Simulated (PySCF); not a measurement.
The calculation's input:

```
{"job": {"kind": "nmr", "xc": "PBE0", "basis": {"default": "pcSseg-1", "Al": "pcSseg-2"}}, "charge": 0, "multiplicity": 1}
Al    -0.004260     0.013312    -2.534294
N     -0.000686     0.001750    -0.553748
C      1.024332     0.544359     0.116669
C      1.049615     0.568806     1.504088
C     -0.014089     0.000263     2.202180
C     -1.063320    -0.581445     1.493373
C     -1.018345    -0.567079     0.106382
H      1.832243     0.947879    -0.498956
H      1.895173     1.020779     2.024493
H     -0.021884     0.004288     3.294800
H     -1.906150    -1.048516     2.004787
H     -1.790350    -1.022786    -0.518772
F      1.647797    -0.025412    -2.805466
F     -0.745311     1.434128    -2.996832
F     -0.917526    -1.366446    -2.794714
```

Launched as:

```sh
OMP_NUM_THREADS=1 python probes_run.py task.json out
```

Geometry: PBE0-D3(BJ)/def2-SVP.

Computed with PBE0/pcSseg-1 Al:pcSseg-2, SCF density, gas phase, non-relativistic in PySCF 2.14.0.

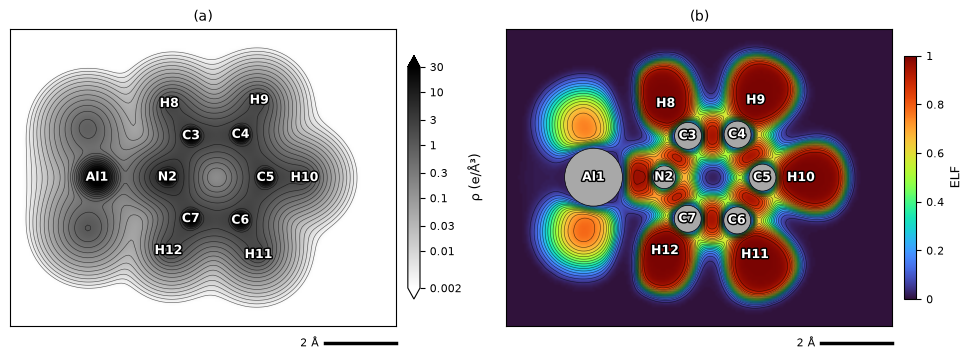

C$_{5}$H$_{5}$AlF$_{3}$N (Al(py)F3). (a) total electron density; (b) electron localisation function on the plane of atoms C6, C5 and H10. Grey discs cover the atomic cores in the ELF map.

Question: What does the map show?

Answer: The section cuts through Al, N, C and H sites.
C–N (1.34 Å): the density is about 2.4 e/Å³ at the midpoint; the ELF peaks at about 0.90 between the atoms; localised, covalent bonding.
C–C (1.39 Å): ρ is about 2.1 e/Å³ halfway; the ELF peaks at about 0.95 between the atoms, as expected for localised, covalent bonding.
Al–N (1.98 Å): the density is about 0.6 e/Å³ at the midpoint; the ELF peaks at about 0.95 between the atoms, as expected for a shared but strongly polarised pair.
C–H (1.09 Å): ρ at the midpoint is about 2 e/Å³; the ELF climbs to about 1 towards the hydrogen, as it does in any bond to H: a covalent bond by its length.

Timing: the PBE0/pcSseg-1 Al:pcSseg-2 NMR shielding run behind this (15 atoms in its input) took 45 s (wall time) on one thread of Arm Neoverse V1, with a peak memory of 1.1 GiB. The host was shared with other jobs.
